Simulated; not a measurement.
**C2H7BFN: geometry relaxation**

The run: geometry relaxation of C2H7BFN. Method and program: UHF/def2-SVP.

The input holds or restrains some coordinates. It belongs to a series of runs on one base structure; here: pulled along the bonds that form and break, towards end A. Figures and captions count atoms from 1; the log counts them from 0 in places.

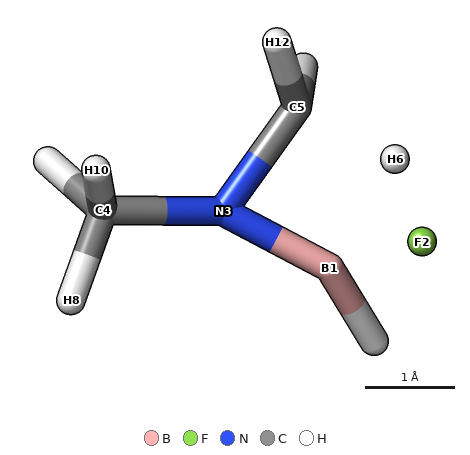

Figure 1. The starting structure (stick view, seen on its broad side; atoms are numbered from 1 in the order of the input). Bond lengths as drawn: B–H 1.16 Å, B–N 1.37 Å, C–H 1.08 to 1.10 Å and C–N 1.43 to 1.46 Å.

## The input
```yaml
crystal:
  periodic: [false, false, false]
  atoms:
    - { symbol: B, position_ang: [-0.312, -0.7646, -1.0443] }
    - { symbol: F, position_ang: [1.1937, -1.4435, -1.3748] }
    - { symbol: "N", position_ang: [-0.4123, -0.0141, 0.0973] }
    - { symbol: C, position_ang: [-0.6383, 0.0254, 1.5095] }
    - { symbol: C, position_ang: [0.5739, 0.8059, -0.5926] }
    - { symbol: H, position_ang: [1.1101, -0.2326, -1.3498] }
    - { symbol: H, position_ang: [-1.0274, -1.2056, -1.8437] }
    - { symbol: H, position_ang: [-1.3397, -0.7593, 1.7825] }
    - { symbol: H, position_ang: [-1.0635, 0.9906, 1.7933] }
    - { symbol: H, position_ang: [0.2943, -0.1248, 2.0685] }
    - { symbol: H, position_ang: [0.1704, 1.6947, -1.0661] }
    - { symbol: H, position_ang: [1.4508, 1.0279, 0.0204] }
magnetization:
  spin_polarized: true
basis:
  gaussian: { orbitals: def2-SVP }
hamiltonian:
  xc: hf
relax:
  f_tol: 0.15
  max_steps: 25
  restrain:
    - { distance: [5, 1], at: 2.18, k: 30.0 }
    - { distance: [0, 4], at: 2.9, k: 30.0 }
    - { distance: [0, 1], at: 1.41, k: 30.0 }
    - { distance: [5, 4], at: 1.07, k: 30.0 }
```

Run on 2 threads of AMD EPYC (Zen 5), 16 GiB of memory available, shared host.

Launched with:
```bash
dft run input.yaml --threads 2 --pin off --max-ram 3072MiB --backend cpu --events-out ev --progress --plain --runs-dir out
```

## Log
```
The last accepted step is kept in [file] (removed where the run ends without a failure and the disk answers)
Engine: dft, x86_64-unknown-linux-gnu
Functional definition: HF
  exchange = exact_x
  correlation = 0
1183 factors; integrals over basis functions are off by at most 3.1e-4 eV
mean field evaluation 1: about -7020.3455 eV, gradient 2.4e1 eV
mean field evaluation 2: about -7020.3473 eV, gradient 2.4e1 eV
mean field evaluation 4: about -7023.1503 eV, gradient 2.8e0 eV
mean field evaluation 8: about -7023.1939 eV, gradient 1.1e-2 eV
mean field -7023.19390668 eV, -258.0976155787 hartree, gradient 2.9e-5 eV, S^2 0.000000; 0 other end points of the search recorded, 0 dependent functions left out
the calculation of the forces begins
reference -7023.19390668 eV, -258.0976155787 hartree; 20, 20 occupied and 85, 85 virtual orbitals, 1183 factors
relax step   1: F+E_penalty+E_count = -7023.19390668 eV  Δ(F+E_penalty+E_count) = +0.000e0 eV  max|allowed force component| = 3.146e0 eV/Å  E_restraint = 32.94677997 eV  max|allowed force component, restraints' pulls added| = 3.927e1 eV/Å  Δτ_max = 0.0000 Å  (34 SCF iters, accepted)
  distance H 5 - F 1 = 1.2140 Å
  distance B 0 - C 4 = 1.8588 Å
  distance B 0 - F 1 = 1.6844 Å
  distance H 5 - C 4 = 1.3926 Å
these checks for a lower state are left out or cut short: starts, cluster_reference, orbital_swaps, neighbouring_geometries, increment
1183 factors; integrals over basis functions are off by at most 3.5e-4 eV
mean field evaluation 16: about -7024.0679 eV, gradient 3.3e-5 eV
mean field -7024.06785800 eV, -258.1297326972 hartree, gradient 3.3e-5 eV, S^2 0.000000; 0 other end points of the search recorded, 0 dependent functions left out
[... from here on the field's lines of each further geometry are left out, up to the last ...]
relax step   2: F+E_penalty+E_count = -7024.06785800 eV  Δ(F+E_penalty+E_count) = -8.740e-1 eV  max|allowed force component| = 5.535e0 eV/Å  E_restraint = 16.97528676 eV  max|allowed force component, restraints' pulls added| = 2.912e1 eV/Å  Δτ_max = 0.1949 Å  (32 SCF iters, accepted)
relax step   3: F+E_penalty+E_count = -7024.81533039 eV  Δ(F+E_penalty+E_count) = -7.475e-1 eV  max|allowed force component| = 6.382e0 eV/Å  E_restraint = 7.00555691 eV  max|allowed force component, restraints' pulls added| = 1.533e1 eV/Å  Δτ_max = 0.1949 Å  (32 SCF iters, accepted)
relax step   4: F+E_penalty+E_count = -7025.09814255 eV  Δ(F+E_penalty+E_count) = -2.828e-1 eV  max|allowed force component| = 6.135e0 eV/Å  E_restraint = 1.67166519 eV  max|allowed force component, restraints' pulls added| = 4.047e0 eV/Å  Δτ_max = 0.1900 Å  (30 SCF iters, accepted)
relax step   5: F+E_penalty+E_count = -7025.22799602 eV  Δ(F+E_penalty+E_count) = -1.299e-1 eV  max|allowed force component| = 6.209e0 eV/Å  E_restraint = 0.63630104 eV  max|allowed force component, restraints' pulls added| = 3.771e0 eV/Å  Δτ_max = 0.1968 Å  (32 SCF iters, accepted)
relax step   6: F+E_penalty+E_count = -7025.73619188 eV  Δ(F+E_penalty+E_count) = -5.082e-1 eV  max|allowed force component| = 5.178e0 eV/Å  E_restraint = 0.56300908 eV  max|allowed force component, restraints' pulls added| = 1.620e0 eV/Å  Δτ_max = 0.1945 Å  (33 SCF iters, accepted)
relax step   7: F+E_penalty+E_count = -7026.10317171 eV  Δ(F+E_penalty+E_count) = -3.670e-1 eV  max|allowed force component| = 4.444e0 eV/Å  E_restraint = 0.48463370 eV  max|allowed force component, restraints' pulls added| = 1.136e0 eV/Å  Δτ_max = 0.1950 Å  (35 SCF iters, accepted)
relax step   8: F+E_penalty+E_count = -7026.44440682 eV  Δ(F+E_penalty+E_count) = -3.412e-1 eV  max|allowed force component| = 4.273e0 eV/Å  E_restraint = 0.45315481 eV  max|allowed force component, restraints' pulls added| = 1.043e0 eV/Å  Δτ_max = 0.2000 Å  (33 SCF iters, accepted)
relax step   9: F+E_penalty+E_count = -7026.76201180 eV  Δ(F+E_penalty+E_count) = -3.176e-1 eV  max|allowed force component| = 4.051e0 eV/Å  E_restraint = 0.44202304 eV  max|allowed force component, restraints' pulls added| = 8.516e-1 eV/Å  Δτ_max = 0.1949 Å  (33 SCF iters, accepted)
relax step  10: F+E_penalty+E_count = -7027.02579851 eV  Δ(F+E_penalty+E_count) = -2.638e-1 eV  max|allowed force component| = 3.885e0 eV/Å  E_restraint = 0.42025194 eV  max|allowed force component, restraints' pulls added| = 6.711e-1 eV/Å  Δτ_max = 0.2000 Å  (33 SCF iters, accepted)
relax step  11: F+E_penalty+E_count = -7027.24749963 eV  Δ(F+E_penalty+E_count) = -2.217e-1 eV  max|allowed force component| = 3.876e0 eV/Å  E_restraint = 0.41097921 eV  max|allowed force component, restraints' pulls added| = 4.570e-1 eV/Å  Δτ_max = 0.2000 Å  (32 SCF iters, accepted)
relax step  12: F+E_penalty+E_count = -7027.40096806 eV  Δ(F+E_penalty+E_count) = -1.535e-1 eV  max|allowed force component| = 3.848e0 eV/Å  E_restraint = 0.41079342 eV  max|allowed force component, restraints' pulls added| = 3.023e-1 eV/Å  Δτ_max = 0.2000 Å  (32 SCF iters, accepted)
the calculation of the forces begins
reference -7027.46377688 eV, -258.2545304144 hartree; 20, 20 occupied and 85, 85 virtual orbitals, 1183 factors
relax step  13: F+E_penalty+E_count = -7027.46377688 eV  Δ(F+E_penalty+E_count) = -6.281e-2 eV  max|allowed force component| = 3.993e0 eV/Å  E_restraint = 0.41774508 eV  max|allowed force component, restraints' pulls added| = 7.546e-2 eV/Å  Δτ_max = 0.1911 Å  (33 SCF iters, accepted)
```

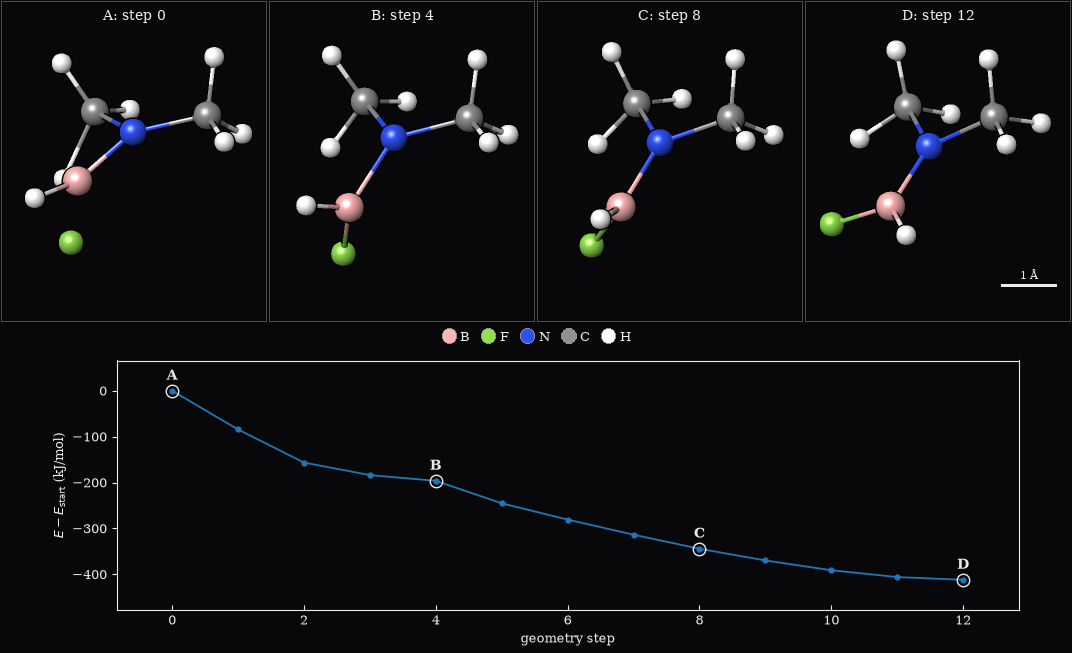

Figure 2. Frames of the restrained relaxation (ball-and-stick view, seen at an oblique angle) above the curves, on which the letters mark them (the first geometry is step 0 here and step 1 in the log).

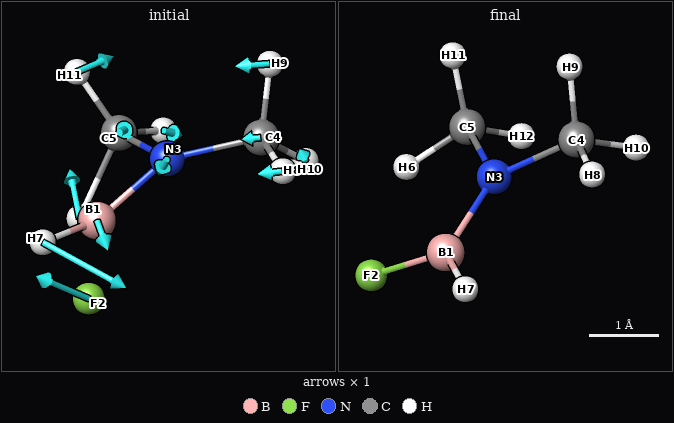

Figure 3. Before (left) and after (right) the restrained relaxation, at one scale (ball-and-stick view, seen at an oblique angle). The teal arrows give the displacements, at true length. The largest move after the best rigid fit is that of H7, 1.51 Å. Largest moves by element: H 1.51 Å, F 1.13 Å, B 0.56 Å, C 0.49 Å, N 0.44 Å. Among the contacts that change: B1–F2 1.684 → 1.370 Å, C5–H6 1.393 → 1.086 Å, N3–C5 1.456 → 1.585 Å, B1–N3 1.370 → 1.472 Å. New bonds form: C5–H6 (1.39 → 1.09 Å). Among the angles that change: B1–N3–C5 82.2° → 127.7°, B1–N3–C4 148.1° → 119.7°, H6–C5–H12 98.5° → 113.2°. The energy falls by 412.0 kJ/mol in 12 geometry steps. The largest force component goes from 3.1 to 4 eV/Å. (Atoms are counted from 1 in the order of the input.)

```
  distance H 5 - F 1 = 2.2230 Å
  distance B 0 - C 4 = 2.7446 Å
  distance B 0 - F 1 = 1.3704 Å
  distance H 5 - C 4 = 1.0862 Å
1183 factors; integrals over basis functions are off by at most 4.9e-4 eV
mean field -7027.46377688 eV, -258.2545304144 hartree, gradient 2.9e-5 eV, S^2 0.000000; 1 other end points of the search recorded, 0 dependent functions left out
the calculation of the forces begins
reference -7027.46377688 eV, -258.2545304144 hartree; 20, 20 occupied and 85, 85 virtual orbitals, 1183 factors
Total energy: -7027.46377688 eV, -258.2545304144 hartree
Atom 0 at    -0.373906    -1.314268    -0.934266 Å, force     2.989947     3.992717    -0.105300 eV/Å
Atom 1 at     0.387190    -1.254313    -2.072251 Å, force    -1.204592    -1.159911     0.542438 eV/Å
Atom 2 at    -0.043652    -0.147499    -0.099040 Å, force    -0.021579     0.054076     0.022585 eV/Å
Atom 3 at    -0.701421     0.029076     1.176674 Å, force     0.052686    -0.075464     0.027346 eV/Å
Atom 4 at     0.986442     1.013379    -0.420349 Å, force    -2.442547    -3.837474    -0.421213 eV/Å
Atom 5 at     1.321711     0.641864    -1.384436 Å, force     0.688246     0.936948    -0.031163 eV/Å
Atom 6 at    -1.156665    -2.177998    -0.700151 Å, force     0.004123    -0.008781     0.000264 eV/Å
Atom 7 at    -1.414918    -0.776257     1.355709 Å, force    -0.005054     0.018604     0.010350 eV/Å
Atom 8 at    -1.250463     0.973757     1.224687 Å, force    -0.030576     0.042351    -0.003471 eV/Å
Atom 9 at     0.013282     0.023973     2.008366 Å, force    -0.021479     0.010290    -0.034073 eV/Å
Atom 10 at     0.459971     1.961559    -0.485700 Å, force    -0.000848     0.024908    -0.000338 eV/Å
Atom 11 at     1.772428     1.026725     0.330956 Å, force    -0.008327     0.001737    -0.007423 eV/Å
Dipole moment:    -0.070386     0.214725     0.355756 e Å
```

## Trajectory as extended XYZ (Å, eV, eV/Å), 9 of the 13 frames kept, from step=1 to step=13
```
12
Properties=species:S:1:pos:R:3:forces:R:3 step=1 energy=-7023.19391
B    -0.3120   -0.7646   -1.0443    1.3303  -0.5044   0.9849
F     1.1937   -1.4435   -1.3748   -1.0554  -1.3441   0.1261
N    -0.4123   -0.0141    0.0973    0.2216   0.0719  -0.0810
C    -0.6383    0.0254    1.5095   -0.1759  -0.0232  -0.1712
C     0.5739    0.8059   -0.5926    0.2267  -1.1231  -0.9044
H     1.1101   -0.2326   -1.3498   -0.0667   3.1455   0.6372
H    -1.0274   -1.2056   -1.8437   -0.4592  -0.1986  -0.6002
H    -1.3397   -0.7593    1.7825   -0.0428  -0.0156   0.1073
H    -1.0635    0.9906    1.7933    0.0059  -0.0578   0.0997
H     0.2943   -0.1248    2.0685   -0.1140   0.0124  -0.0531
H     0.1704    1.6947   -1.0661    0.0196   0.2182   0.0112
H     1.4508    1.0279    0.0204    0.1099  -0.1814  -0.1566
12
Properties=species:S:1:pos:R:3:forces:R:3 step=3 energy=-7024.81533
B    -0.3273   -1.0882   -1.0498    5.0838   1.5237   3.2587
F     1.0567   -1.6655   -1.3572   -4.1284   0.6412   0.9041
N    -0.3720   -0.0310    0.0418    1.2391  -0.3594  -1.8363
C    -0.6357    0.0239    1.4880    0.3468  -0.2960  -0.9673
C     0.7048    0.9561   -0.5767   -3.5569  -6.3821  -1.6467
H     1.0752    0.1484   -1.2834    0.5792   3.0069  -0.0442
H    -1.0628   -1.2329   -1.8837   -1.6969  -0.9156  -1.3359
H    -1.3390   -0.7581    1.7812    0.0084   0.0397  -0.0891
H    -1.0627    0.9884    1.7900    0.0426  -0.1270  -0.2418
H     0.2897   -0.1246    2.0659   -0.2015   0.0004  -0.0572
H     0.1767    1.7269   -1.0706    0.1518   1.4519  -0.1012
H     1.4964    1.0566    0.0547    2.1320   1.4163   2.1569
12
Properties=species:S:1:pos:R:3:forces:R:3 step=4 energy=-7025.09814
B    -0.3238   -1.2745   -1.0121    2.7837   4.3153   0.7799
F     0.9349   -1.7574   -1.3392   -2.3936  -0.1235   0.8596
N    -0.3395   -0.0493    0.0023    1.0465  -0.5422  -0.8455
C    -0.6249    0.0161    1.4601    0.3352  -0.1728  -1.0275
C     0.7435    1.0314   -0.5685   -3.4683  -6.1354  -0.0819
H     1.1236    0.3232   -1.2775    0.9659   0.9525  -1.1747
H    -1.1148   -1.2673   -1.9170   -0.4499  -1.1460   0.5751
H    -1.3356   -0.7574    1.7723    0.0719   0.0347  -0.2558
H    -1.0590    0.9803    1.7745    0.1222  -0.2120  -0.4519
H     0.2857   -0.1256    2.0629   -0.1205  -0.0269  -0.0880
H     0.1785    1.7747   -1.0672    0.1132   1.5660   0.2287
H     1.5315    1.1059    0.1096    0.9936   1.4903   1.4820
12
Properties=species:S:1:pos:R:3:forces:R:3 step=5 energy=-7025.22800
B    -0.4130   -1.3231   -1.0383    6.2094   5.3499   4.3717
F     0.8229   -1.7877   -1.3073   -1.3062  -0.7737  -0.0165
N    -0.3003   -0.0685   -0.0525    0.5351   0.0084  -0.4487
C    -0.6008   -0.0056    1.3927   -0.1278   0.0357  -0.7072
C     0.7742    1.0682   -0.5423   -2.5477  -5.7757  -0.3873
H     1.2193    0.4204   -1.2986    0.6276   1.1435  -0.4454
H    -1.1662   -1.4110   -1.7927   -3.7709  -1.4159  -2.4475
H    -1.3236   -0.7657    1.7128    0.0798  -0.0434  -0.3162
H    -1.0412    0.9577    1.6993    0.1012  -0.1301  -0.3657
H     0.2861   -0.1388    2.0322    0.0084  -0.0901  -0.2468
H     0.2052    1.8552   -1.0086    0.3107   0.7931   0.4982
H     1.5373    1.1989    0.2035   -0.1196   0.8983   0.5114
12
Properties=species:S:1:pos:R:3:forces:R:3 step=7 energy=-7026.10317
B    -0.4261   -1.3243   -0.9808    3.2529   4.2271   0.2649
F     0.8195   -1.7213   -1.3829   -1.8000  -0.6225  -0.0696
N    -0.2530   -0.0592   -0.0915    0.3064  -0.1008  -0.3460
C    -0.5989   -0.0046    1.3208   -0.2235   0.0336  -0.0509
C     0.8195    1.0649   -0.5043   -2.3717  -4.4444  -0.6342
H     1.2930    0.4609   -1.2860    0.6653   1.2797  -0.0893
H    -1.3782   -1.6466   -1.6671    0.1618  -0.4881   1.1361
H    -1.3213   -0.7717    1.6207   -0.0064  -0.0147  -0.2941
H    -1.0362    0.9562    1.6180   -0.0134   0.0098  -0.1957
H     0.2766   -0.1510    1.9748   -0.0499  -0.0318  -0.2062
H     0.2801    1.9206   -0.9153    0.2829   0.0330   0.3406
H     1.5249    1.2762    0.2938   -0.2041   0.1191   0.1444
12
Properties=species:S:1:pos:R:3:forces:R:3 step=9 energy=-7026.76201
B    -0.3996   -1.3248   -0.9648    3.2237   3.7906   0.0594
F     0.7687   -1.5912   -1.6423   -1.8042  -0.5896   0.0887
N    -0.1552   -0.1093   -0.1037    0.0106   0.1246   0.0608
C    -0.6282    0.0057    1.2690   -0.0751  -0.0916  -0.0662
C     0.8715    1.0532   -0.4738   -2.3292  -4.0510  -0.4975
H     1.3419    0.5400   -1.3096    0.6926   1.0510  -0.1202
H    -1.4244   -1.8488   -1.3315    0.3276  -0.2159   0.8516
H    -1.3965   -0.7336    1.5188    0.0058   0.0353  -0.2531
H    -1.0393    0.9930    1.5096   -0.0447  -0.0211  -0.2280
H     0.1949   -0.1629    1.9833   -0.1253   0.0199  -0.1729
H     0.2975    1.9261   -0.7899    0.2093  -0.0174   0.1944
H     1.5687    1.2525    0.3350   -0.0910  -0.0347   0.0832
12
Properties=species:S:1:pos:R:3:forces:R:3 step=10 energy=-7027.02580
B    -0.3871   -1.3245   -0.9491    3.1453   3.8707  -0.0409
F     0.7114   -1.5203   -1.7562   -1.7501  -0.6763   0.2651
N    -0.1190   -0.1121   -0.1045   -0.0825  -0.1496  -0.0199
C    -0.6478    0.0083    1.2448   -0.0336  -0.0361  -0.0559
C     0.9016    1.0493   -0.4638   -2.3212  -3.8855  -0.4694
H     1.3452    0.5750   -1.3365    0.6419   0.9913  -0.0677
H    -1.4064   -1.9363   -1.1526    0.4114  -0.0876   0.6711
H    -1.4128   -0.7446    1.4595    0.0170   0.0511  -0.2014
H    -1.0860    0.9902    1.4540   -0.0411  -0.0040  -0.1797
H     0.1466   -0.1413    1.9924   -0.0957   0.0237  -0.1322
H     0.3311    1.9440   -0.7199    0.1757  -0.0532   0.1506
H     1.6231    1.2122    0.3321   -0.0672  -0.0445   0.0803
12
Properties=species:S:1:pos:R:3:forces:R:3 step=11 energy=-7027.24750
B    -0.3786   -1.3213   -0.9430    3.0448   3.7852  -0.0842
F     0.6303   -1.4404   -1.8717   -1.6294  -0.7886   0.3994
N    -0.0928   -0.1249   -0.1077   -0.0302  -0.0135   0.0040
C    -0.6631    0.0152    1.2183   -0.0728  -0.0864   0.0079
C     0.9276    1.0422   -0.4490   -2.3420  -3.8763  -0.4778
H     1.3429    0.6026   -1.3519    0.6536   0.9658  -0.0654
H    -1.3529   -2.0241   -0.9810    0.3778   0.0082   0.4201
H    -1.4222   -0.7466    1.4141    0.0019   0.0354  -0.1345
H    -1.1278    0.9926    1.3864   -0.0075   0.0004  -0.1361
H     0.1067   -0.1088    1.9934   -0.0694   0.0462  -0.0910
H     0.3627    1.9538   -0.6462    0.1348  -0.0461   0.1075
H     1.6674    1.1599    0.3386   -0.0616  -0.0303   0.0502
12
Properties=species:S:1:pos:R:3:forces:R:3 step=13 energy=-7027.46378
B    -0.3739   -1.3143   -0.9343    2.9899   3.9927  -0.1053
F     0.3872   -1.2543   -2.0723   -1.2046  -1.1599   0.5424
N    -0.0437   -0.1475   -0.0990   -0.0216   0.0541   0.0226
C    -0.7014    0.0291    1.1767    0.0527  -0.0755   0.0273
C     0.9864    1.0134   -0.4203   -2.4425  -3.8375  -0.4212
H     1.3217    0.6419   -1.3844    0.6882   0.9369  -0.0312
H    -1.1567   -2.1780   -0.7002    0.0041  -0.0088   0.0003
H    -1.4149   -0.7763    1.3557   -0.0051   0.0186   0.0103
H    -1.2505    0.9738    1.2247   -0.0306   0.0424  -0.0035
H     0.0133    0.0240    2.0084   -0.0215   0.0103  -0.0341
H     0.4600    1.9616   -0.4857   -0.0008   0.0249  -0.0003
H     1.7724    1.0267    0.3310   -0.0083   0.0017  -0.0074
```

## Results in brief

| quantity | value |
| --- | --- |
| outcome | converged under the restraints of the input |
| total energy | −7027.4638 eV |
| mean-field energy | −7027.4638 eV |
| largest force (length of the vector) at the end, held atoms and coordinates included | 4.989 eV/Å |
| wall time | 11 s (CPU time 20 s) |
| peak memory | 0.27 GiB |
